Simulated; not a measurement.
# C3H7BFN: single point from an input written key by key

The task is a single point from an input written key by key, for C3H7BFN. SMILES: CC#[N+][BH2-]CF.

All numbers are computed with an electronic-structure code through its Python package. Level of theory: MP2/def2-SVP.

## Step 1: The structure

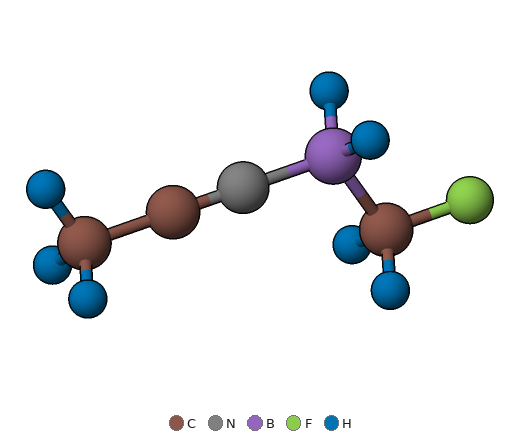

The structure that the script starts from, seen from a chosen angle (carbon brown, nitrogen grey, boron purple, fluorine green, hydrogen blue).

The script holds or builds the structure itself.

## Step 2: The script

deck_c3h7bfn.py

```python
# -*- coding: utf-8 -*-
import dft


def main():
    deck = {
        "crystal": {
            "periodic": [False, False, False],
            "atoms": [
                {"symbol": "C", "position_ang": [2.7425, -0.2326, -0.146]},
                {"symbol": "C", "position_ang": [1.3289, 0.0138, 0.1378]},
                {"symbol": "N", "position_ang": [0.2104, 0.2085, 0.3619]},
                {"symbol": "B", "position_ang": [-1.2267, 0.4587, 0.65]},
                {"symbol": "C", "position_ang": [-2.1315, -0.1909, -0.4992]},
                {"symbol": "F", "position_ang": [-3.4658, 0.0444, -0.2267]},
                {"symbol": "H", "position_ang": [3.3575, 0.1157, 0.7092]},
                {"symbol": "H", "position_ang": [3.0372, 0.319, -1.0624]},
                {"symbol": "H", "position_ang": [2.9047, -1.3192, -0.3001]},
                {"symbol": "H", "position_ang": [-1.5074, -0.0252, 1.7024]},
                {"symbol": "H", "position_ang": [-1.4203, 1.6338, 0.696]},
                {"symbol": "H", "position_ang": [-1.9553, -1.2861, -0.5424]},
                {"symbol": "H", "position_ang": [-1.8742, 0.2602, -1.4804]},
            ],
        },
        "basis": {"gaussian": {"orbitals": "def2-SVP"}},
        "correlation": {"method": "mp2"},
    }
    session = dft.Session.from_dict(deck)
    rep = session.plan(threads=1).execute().report

    print(f"E = {rep['free_energy_ev']:.6f} eV = {rep['free_energy_ev'] / 27.211386246:.7f} Ha")
    print("converged:", rep["converged"], " doubts:", rep["published_state_doubts"] or "none")
    symbols = ["C", "C", "N", "B", "C", "F", "H", "H", "H", "H", "H", "H", "H"]
    print("correlation energy", round(rep["free_energy_ev"] - rep["reference_energy_ev"], 5), "eV")
    cluster = rep["correlation"].get("coupled_cluster")
    if cluster:
        print("cycles", cluster["cycles"], " T1 diagnostic", round(cluster["t1_diagnostic"], 4), " largest double", round(cluster["largest_double"], 4))
    field = rep["mean_field"]
    print("<S^2> =", round(abs(field["state"]["spin_squared"]), 4), " all-electron relativity setting:", field["relativity"])
    print("passes:", field["passes"])
    if "symmetry" in field:
        print("occupied orbitals by irrep:", field["symmetry"]["occupied"])


if __name__ == "__main__":
    main()
```

## Step 3: Running it

The run is started by

```bash
$ python deck_c3h7bfn.py
```

What it wrote:

```text
E = -8077.341564 eV = -296.8368274 Ha
converged: True  doubts: none
correlation energy -23.29337 eV
<S^2> = 0.0  all-electron relativity setting: none
passes: {'evaluations': 13, 'products': 46}
occupied orbitals by irrep: [{'A': 23}, {'A': 23}]
```

Run time: 2.5 s. Hardware: 1 thread of Arm Neoverse V2, shared host; peak memory 0.25 GiB.

Lines on the test bed's own set-up are left out of the output.

A comment line of the script is reworded here; the code is as run.

## Step 4: The run's own record

The report of the run holds:

| item | value |
| --- | --- |
| SCF cycles in all | 15 |
| orbitals (without the frozen core) | 113 |
| total energy (eV) | -8077.34156 |

## Step 5: The command-line twin

Run from a file, the same calculation prints its log.

input.yaml

```yaml
crystal:
  periodic: [false, false, false]
  atoms:
    - { symbol: C, position_ang: [2.7425, -0.2326, -0.146] }
    - { symbol: C, position_ang: [1.3289, 0.0138, 0.1378] }
    - { symbol: "N", position_ang: [0.2104, 0.2085, 0.3619] }
    - { symbol: B, position_ang: [-1.2267, 0.4587, 0.65] }
    - { symbol: C, position_ang: [-2.1315, -0.1909, -0.4992] }
    - { symbol: F, position_ang: [-3.4658, 0.0444, -0.2267] }
    - { symbol: H, position_ang: [3.3575, 0.1157, 0.7092] }
    - { symbol: H, position_ang: [3.0372, 0.319, -1.0624] }
    - { symbol: H, position_ang: [2.9047, -1.3192, -0.3001] }
    - { symbol: H, position_ang: [-1.5074, -0.0252, 1.7024] }
    - { symbol: H, position_ang: [-1.4203, 1.6338, 0.696] }
    - { symbol: H, position_ang: [-1.9553, -1.2861, -0.5424] }
    - { symbol: H, position_ang: [-1.8742, 0.2602, -1.4804] }
basis:
  gaussian: { orbitals: def2-SVP }
correlation:
  method: mp2
```

The run is started by

```bash
$ dft run input.yaml --threads 1 --pin off --max-ram 4096MiB --backend cpu --events-out ev --progress --plain --runs-dir out
```

What it wrote:

```text
Warning: RAYON_NUM_THREADS=1 ignored (pool sized by the plan → 1); use --threads N
Engine: dft, aarch64-unknown-linux-gnu
Functional definition: HF
  exchange = exact_x
  correlation = 0
1221 factors; integrals over basis functions are off by at most 1.1e-3 eV
mean field evaluation 1: about -8049.9428 eV, gradient 3.7e1 eV
mean field evaluation 2: about -8050.0957 eV, gradient 3.7e1 eV
mean field evaluation 4: about -8053.9386 eV, gradient 5.8e0 eV
mean field evaluation 8: about -8054.0476 eV, gradient 3.7e-1 eV
mean field -8054.04819537 eV, -295.9808119497 hartree, gradient 1.3e-6 eV, S^2 0.000000; 0 other end points of the search recorded, 0 dependent functions left out
6 core orbitals not correlated: weight in the atoms' cores, before any rotation towards them, 1.000 or more for the frozen orbitals, at most 0.000 for the correlated occupied ones
reference -8054.04819537 eV, -295.9808119497 hartree; 17, 17 occupied and 96, 96 virtual orbitals, 1221 factors
second order -23.29336836 eV of doubles, -0.00000000 eV of singles
Total energy: -8077.34156373 eV, -296.8368274483 hartree
```

Run time: 2.4 s. Hardware: 1 thread of Arm Neoverse V2, shared host; peak memory 0.2 GiB.

Script and command line differ by 0.000 meV in the energy.

## Step 6: Outcome

```
    quantity          value
total energy  -8077.3416 eV
```

In words: The run converged in 15 cycles with 113 orbitals. The geometry is a force-field or estimated start, not a minimum of this method, and the basis set is short of its limit.
